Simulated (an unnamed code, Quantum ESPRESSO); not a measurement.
# 2H-WSSe, 1 layer: the dipole at a withheld member of a series

**Set-up.** Quantum ESPRESSO 7.5, PBE, PseudoDojo fully relativistic norm-conserving. Cell and atoms are relaxed without a field with a D3(BJ) correction and then held. Sawtooth field with dipole correction, 17 Å of vacuum in the starting cell, Fermi-Dirac smearing of 0.002 Ry; bands along a path at each field. Spin-orbit coupling with fully relativistic files. The series steps the field along the normal.

| field along the normal | dipole (e Å) |
| --- | --- |
| 0 V/Å | −0.0353 |
| 0.1 V/Å | −0.0086 |
| 0.3 V/Å | 0.0447 |
| 0.4 V/Å | 0.0714 |

**Question.** What is the dipole at 0.2 V/Å?

**Worked estimate.** The rows at 0.1 V/Å and 0.3 V/Å give a slope of (0.0447 − (−0.0086))/(0.3 − (0.1)) = 0.2665, so a straight line gives 0.0181 e Å. A parabola through these and the row at 0 V/Å gives 0.0181 e Å.

**Check.** 0.0180 e Å. The line misses by +0.0001 and the parabola by +0.0001 e Å. Both misses are under 5 % of the step from the nearer row.

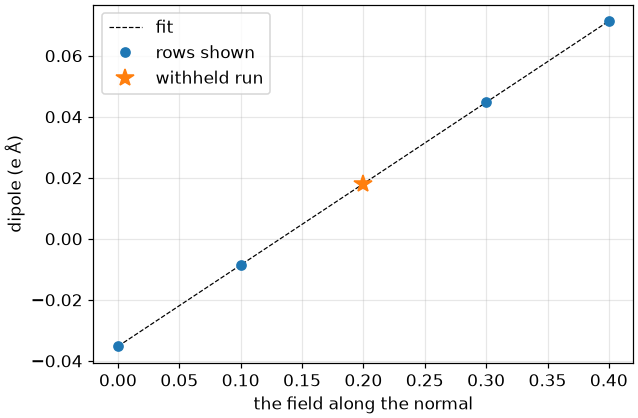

The rows shown, the fit and the withheld run.

Caveats: Ions are held; semilocal gaps are too small; in strong fields empty levels can belong to the vacuum; one stacking. Members without a usable value, or on the other side of zero field or charge, are not listed.

Wall times in the study that this comes from, which may hold more runs than are used here (WSeS, 3 atoms), all on 4 MPI ranks of Arm Neoverse V1, shared host:

| program | run | level | k-mesh | cutoff | runs | wall time |
| --- | --- | --- | --- | --- | --- | --- |
| Quantum ESPRESSO's pw.x | SCF | PBE, spin-orbit | 6×6×1 | 78 Ry | 7 | 2.6 to 3.7 min each |
| Quantum ESPRESSO's pp.x | post-processing | PBE | – | – | 7 | 0.98 to 1 s each |
| Quantum ESPRESSO's pw.x | bands at fixed density | PBE, spin-orbit | – | 78 Ry | 7 | 3.2 to 3.5 min each |

Each time is that of one step. Some steps read the files of earlier runs, which need not all be listed here.
